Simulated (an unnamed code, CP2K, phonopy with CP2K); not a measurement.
# KBaH3 (Pm-3m): zone-centre modes from displaced atoms, part 2 of 3

Wanted: relaxed cell and Γ modes of KBaH3 (Pm-3m), from more than one program.

unnamed code; DFT LDA, scalar-relativistic, plane waves, PAW (first level; the others are named where they enter).

So far. Step 4 (Relaxing the cell and atoms): Little changed from the start: no atom moved by 0.005 Å and no cell edge by 0.1 %. Step 5 (Tight relaxation): The pressure is down to 0.003 GPa, small enough for phonons. The relaxed cell has a = 5.008 Å (conventional setting).

The structure was built from a prototype and need not be the compound's stable phase.

### 6. Linear response in the unnamed code

Linear response needs no supercell and no finite shift, so it serves as the reference. The response to a field is asked too, for the Born charges and infrared strengths.

File input.yaml:

```yaml
crystal:
  lattice:
    - [5.0084230309, 0.0, 0.0]
    - [0.0, 5.0084230309, 0.0]
    - [0.0, 0.0, 5.0084230309]
  atoms:
    - { symbol: K, position: [0.0, 0.0, 0.0] }
    - { symbol: Ba, position: [0.5, 0.5, 0.5] }
    - { symbol: H, position: [0.5, 0.5, 0.0] }
    - { symbol: H, position: [0.5, 0.0, 0.5] }
    - { symbol: H, position: [0.0, 0.5, 0.5] }
kpoints:
  mp_grid: { grid: [6, 6, 6] }
hamiltonian:
  xc: lda
scf:
  occupations: { method: fixed }
output:
  eigenvalues: true
phonons:
  method: dfpt
  dielectric: true
  rigid_motions: translations
```

Launch:

```
$ dft run input.yaml --threads 2 --pin off --max-ram 5120MiB --backend cpu --events-out ev --progress --plain --runs-dir out
```

Numbers of over 12 decimals in the logs are rounded to 6 here.

The program printed:

```text
[...]
Crystal: 5 atoms, lattice volume = 125.633 Å³
Basis set: ecut = 420 eV, 2517 PW (Γ), exchange–correlation on 72×72×72 points (8 copies of the dense FFT grid, shifted against one another)
Bands: 16, of which v1, the nominal top of the filled ones, is band 11 counted from 1 (10 counted from 0)
Symmetry: 48 space group operations
k-points: 80 of 216 (irreducible under 2 space group operations, time reversal used)
[...]
SCF iter   1: F=—  HF=-7323.610719 eV  |F-HF|=—  |Δ(HF+E_count)|=         —  Δρ=8.58e-3  dr2=8.87e-2  ethr=1.77e-3  ⟨swp⟩=5.0  Hψ=6357  notcnv=0  defer=197
[...]
SCF iter   8: F=-7323.574360 eV  HF=-7323.574360 eV  |F-HF|=3.64e-12  |Δ(HF+E_count)|=  7.00e-11  Δρ=9.13e-8  dr2=7.86e-12  ethr=1.00e-12  ⟨swp⟩=12.8  Hψ=10501  notcnv=0
SCF 1 converged in 8 iterations: F = -7323.574360 eV  dr2 = 7.86e-12
[...]
DFPT response loops at Γ: preconditioner auto → Resta (q_TF=auto, 2.041 Å⁻¹)  ε∞=6.3 (no band partly filled); β = 1.00, the filter's whole step (`scf.mixing.beta` (0.50) is not read by the response loops at its default; to damp them type it under 1.00, their step now; it binds the ground state too); Broyden in place of MSR1
── the response to a field inside a basis, on 6×6×6 k-points: an SCF that follows is theirs, and a resumed run solves both again ──
Bands: 12, of which v1, the nominal top of the filled ones, is band 11 counted from 1 (10 counted from 0)
k-points: 10 of 216
[...]
Eigensolver: Dense (10 Hₖ)
SCF iter   1: F=—  HF=-7323.573670 eV  |F-HF|=—  |Δ(HF+E_count)|=         —  Δρ=1.63e-4  dr2=6.41e-6  ethr=1.00e-1
[...]
SCF iter   3: F=-7323.573673 eV  HF=-7323.573673 eV  |F-HF|=6.91e-9  |Δ(HF+E_count)|=   9.84e-7  Δρ=5.35e-6  dr2=1.16e-8  ethr=6.99e-9
SCF 1 converged in 3 iterations: F = -7323.573673 eV  dr2 = 1.16e-8
DFPT response loops at Γ: preconditioner auto → none (the input reference at scf.mixing.eps_inf says where Resta's filter doesn't serve); β = 0.50; Broyden in place of MSR1
SCF converged after 8 iterations
Free energy (F): -7323.574360 eV
[...]
Internal energy: -7323.574360 eV  (E = F + TS)
E sigma→0 (E₀):  -7323.574360 eV
Fermi energy:    2.083524 eV
[...]
--- Band table (eV; the first three rows and the last of 80) ---
  k-point 0: bands = [... 7 lower, -9.1056, -0.5664, 0.6956, 0.6956, 7.1252, 7.1252, 7.1252, 7.5194, ... 1 higher]
  k-point 1: bands = [... 7 lower, -9.1043, -0.3862, 0.7291, 0.8787, 6.5524, 6.7787, 6.7787, 7.2226, ... 1 higher]
  k-point 2: bands = [... 7 lower, -9.1017, -0.0407, 0.7991, 1.3303, 5.8340, 6.3224, 6.3224, 6.7952, ... 1 higher]
  k-point 79: bands = [... 7 lower, -9.2936, 2.0835, 2.0835, 2.0835, 4.4562, 4.4562, 4.4562, 7.1944, ... 1 higher]
--- Phonons (Γ-DFPT): 4 representative perturbations + reference, on 80 of 216 k-points (Σ response iterations 14) ---
  k mesh reduced under 2 symmetry operations, with k and −k counted as one. Each operation leaves every solved perturbation unchanged. A smaller set is not considered because the run solves the response to a homogeneous field
  ASR residual: 7.309e-5 → 0.000e0 eV/Å²; symmetrization residual: 5.648e-7 eV/Å²
  ASR residual per site (eV/Å²): 1.68e-5 7.31e-5 3.02e-5 3.02e-5 3.02e-5
  Γ frequencies (cm⁻¹): -420.17 -420.17 -420.17 -337.20 -337.20 -337.20 0.00 0.00 0.00 91.82 91.82 91.82 1082.35 1082.35 1082.35
  ε∞ (high-frequency dielectric tensor):
        3.478749     0.000000     0.000000
        0.000000     3.478749     0.000000
        0.000000     0.000000     3.478749
  softest optical mode at Γ: -420.17 cm⁻¹; the repairs (sum rule, projections) moved no ω² at Γ by more than (3.23 cm⁻¹)²
  Born effective charges Z* (e; rows j = field, columns β = displacement):
    site 0:
         1.25744    0.00000    0.00000
        -0.00000    1.25744    0.00000
        -0.00000   -0.00000    1.25744
    site 1:
         1.94218    0.00000    0.00000
        -0.00000    1.94218    0.00000
        -0.00000   -0.00000    1.94218
    site 2:
        -1.00855   -0.00000    0.00000
         0.00000   -1.00855    0.00000
         0.00000   -0.00000   -1.18252
    site 3:
        -1.00855   -0.00000    0.00000
         0.00000   -1.18252    0.00000
        -0.00000    0.00000   -1.00855
    site 4:
        -1.18252   -0.00000    0.00000
         0.00000   -1.00855    0.00000
        -0.00000   -0.00000   -1.00855
  Z* charge neutrality: 5.591e-4 e pre-enforcement
  solved inside a basis spanned on kpoints, on 6×6×6 k-points, its susceptibility summed on 10×10×10: ε∞ is read to err by 8.6e-3, Z* by 1.1e-2 e (field_mesh: kpoints solves on kpoints); Z* is corrected for what the basis lacks
  optical modes at Γ without the LO–TO term, one row a degenerate level:
      ω (cm⁻¹)  modes    IR ((D/Å)²/amu)
       -420.17      3             0.0000
       -337.20      3           145.0891
         91.82      3             2.4951
       1082.35      3            92.8147
  optical modes at Γ + LO–TO along q̂ = [1.0000, 0.0000, 0.0000]:
      ω (cm⁻¹)  modes    IR ((D/Å)²/amu)
       -420.17      3             0.0000
       -337.20      2            96.7261
         61.75      1             0.9871
         91.82      2             1.6634
        318.38      1            35.9213
       1082.35      2            61.8765
       1162.79      1            43.2246
  optical modes at Γ + LO–TO along q̂ = [0.0000, 1.0000, 0.0000]:
      ω (cm⁻¹)  modes    IR ((D/Å)²/amu)
       -420.17      3             0.0000
       -337.20      2            96.7261
         61.75      1             0.9871
         91.82      2             1.6634
        318.38      1            35.9213
       1082.35      2            61.8765
       1162.79      1            43.2246
  optical modes at Γ + LO–TO along q̂ = [0.0000, 0.0000, 1.0000]:
      ω (cm⁻¹)  modes    IR ((D/Å)²/amu)
       -420.17      3             0.0000
       -337.20      2            96.7261
         61.75      1             0.9871
         91.82      2             1.6634
        318.38      1            35.9213
       1082.35      2            61.8765
       1162.79      1            43.2246
```

Run time: 48 s. Hardware: 2 threads of Arm Neoverse V2, shared host; peak memory 0.97 GiB.

Worked out from the results:

```yaml
sum_rule_residual_before_enforcement: 7.31e-5 eV/Å²
miss_of_the_charge_sum_rule: 5.59e-4 e
estimated_error_of_the_dielectric_tensor: 0.008637
estimated_error_of_the_born_charges: 0.01122 e
highest_optical_zone_centre_mode_no_lo_to_term: 1082 cm⁻¹
lowest_optical_zone_centre_mode: -420.2 cm⁻¹
mean_high_frequency_dielectric_constant: 3.479
largest_born_charge_in_size_third_of_the_trace: 1.942 e
highest_mode_moved_by_the_lo_to_term: 1163 cm⁻¹
```

No LO-TO term; unit eigenvectors of the mass-weighted matrix. Modes at Γ, with each element's share of the kinetic energy (negative means imaginary):

```
mode  frequency (cm⁻¹)  symmetry  K %  Ba %  H %
   1            -420.2       T2u    0     0  100
   2            -420.2       T2u    0     0  100
   3            -420.2       T2u    0     0  100
   4            -337.2       T1u    6     0   94
   5            -337.2       T1u    6     0   94
   6            -337.2       T1u    6     0   94
   7               0.0       T1u   22    77    2
   8               0.0       T1u   22    77    2
   9               0.0       T1u   22    77    2
  10              91.8       T1u   72    23    5
  11              91.8       T1u   72    23    5
  12              91.8       T1u   72    23    5
  13            1082.3       T1u    0     1   99
  14            1082.3       T1u    0     1   99
  15            1082.3       T1u    0     1   99
```

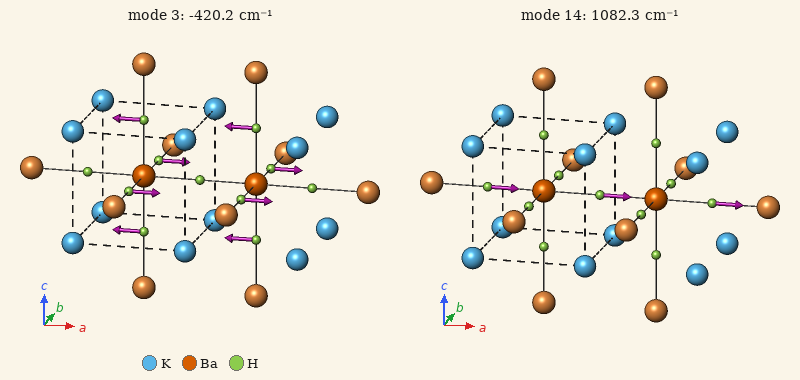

Displacement patterns of modes 3 and 14 at Γ; arrows are exaggerated. 2×1×1 cells are drawn. Some periodic images of atoms are drawn too.

Transverse modes; imaginary modes left out. Infrared lines, with heights relative to the strongest:

```
position (cm⁻¹)  label  IR intensity ((D/Å)²/amu), degenerate modes summed, relative
             92    T1u                                                           2.7
           1082    T1u                                                           100
```

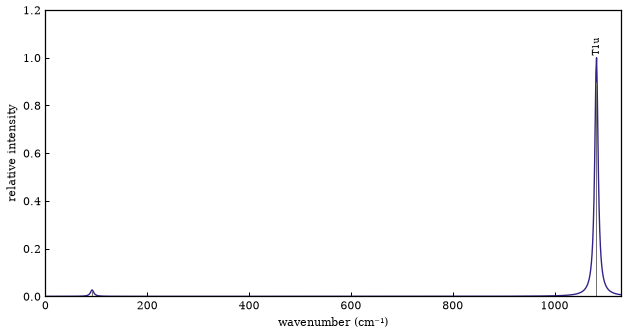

The infrared spectrum, broadened with Lorentzians of width 8 cm⁻¹; bars mark the lines.

The lowest optical mode at Γ is imaginary, 420i cm⁻¹.

### 7. Forces on displaced atoms, CP2K GFN1-xTB

At the zone centre all cells move alike, so single atoms of the unit cell are moved, by 0.03 Å along the few directions that symmetry leaves unlike. Extended tight binding keeps a minimal basis and fitted matrix elements, to save cost against DFT; its parameters were fitted to molecules.

This step: GFN1-xTB tight binding, periodic (CP2K 2026.2).

File forces.py:

```python
import os
import numpy as np
from ase.io import read, write
from ase.calculators.cp2k import CP2K
from glob import glob

INP = '''&FORCE_EVAL
 &DFT
  &QS
   METHOD xTB
   EPS_DEFAULT 1E-12
   &XTB
    GFN_TYPE 1
    DO_EWALD T
    CHECK_ATOMIC_CHARGES F
   &END
  &END
  &POISSON
   &EWALD
    EWALD_TYPE SPME
    ALPHA 1.0
    GMAX 75
   &END
  &END
  &KPOINTS
   SCHEME MONKHORST-PACK 6 6 6
   GAMMA_CENTERED T
  &END
  &SCF
   EPS_SCF 1E-6
   SCF_GUESS ATOMIC
   ADDED_MOS 10
   &DIAGONALIZATION
   &END
   &MIXING
    METHOD BROYDEN_MIXING
    ALPHA 0.2
    NBUFFER 10
   &END
   &SMEAR
    METHOD FERMI_DIRAC
    ELECTRONIC_TEMPERATURE 300
   &END
  &END
 &END
&END'''

def calculator(label):
    return CP2K(command='mpirun -n 2 cp2k.psmp -s', label=label, xc=None, basis_set=None, basis_set_file=None, potential_file=None,
                pseudo_potential=None, cutoff=None, max_scf=200, poisson_solver=None, stress_tensor=False, print_level='MEDIUM', inp=INP)

forces = []
for name in sorted(glob('POSCAR-*')):
    atoms = read(name, format='vasp')
    atoms.calc = calculator(name.replace('POSCAR', 'disp'))
    forces.append(atoms.get_forces())
    print(name, 'energy', round(atoms.get_potential_energy(), 6), 'eV  largest force', round(float(abs(forces[-1]).max()), 5), 'eV/A', flush=True)
    atoms.calc.close()
np.save('forces.npy', np.array(forces))
```

File POSCAR:

```
K  Ba H 
 1.0000000000000000
     5.0084230309479230    0.0000000000000000   -0.0000000000000000
     0.0000000000000000    5.0084230309479230    0.0000000000000000
    -0.0000000000000000    0.0000000000000000    5.0084230309479230
 K   Ba  H  
   1   1   3
Direct
 -0.0000000000000000 -0.0000000000000000 -0.0000000000000000
  0.5000000000000000  0.5000000000000000  0.5000000000000000
  0.5000000000000000  0.5000000000000000  0.0000000000000000
  0.5000000000000000  0.0000000000000000  0.5000000000000000
  0.0000000000000000  0.5000000000000000  0.5000000000000000
```

File displace.py:

```python
import phonopy
from phonopy.interface.calculator import read_crystal_structure, write_supercells_with_displacements

cell, info = read_crystal_structure('POSCAR', interface_mode='vasp')
ph = phonopy.Phonopy(cell, supercell_matrix=[1, 1, 1], primitive_matrix='P')
ph.generate_displacements(distance=0.03)
write_supercells_with_displacements('vasp', ph.supercell, ph.supercells_with_displacements)
ph.save('phonopy_disp.yaml')
print(len(ph.supercells_with_displacements), 'displaced supercells of', len(ph.supercell), 'atoms')
```

Launch:

```
$ python displace.py
$ python forces.py
```

The program printed:

```text
POSCAR-001 energy -73.027606 eV  largest force 0.00594 eV/A
POSCAR-002 energy -73.026177 eV  largest force 0.07307 eV/A
POSCAR-003 energy -73.026872 eV  largest force 0.05215 eV/A
```

The largest force components lie between 0.0059 and 0.073 eV/Å.

[end of part 2 of 3]

[Host names and launcher messages were left out of these logs when they were recorded.]

[Logs are printed without paths, hosts, clocks, repeated set-up lines and the standing remarks that a program may print on its own settings, such as how far it seeks lower states.]

[Hosts, paths, dates, database ids (printed as entryN), source tags and the programs' standing remarks are cut or masked in the printed files.]
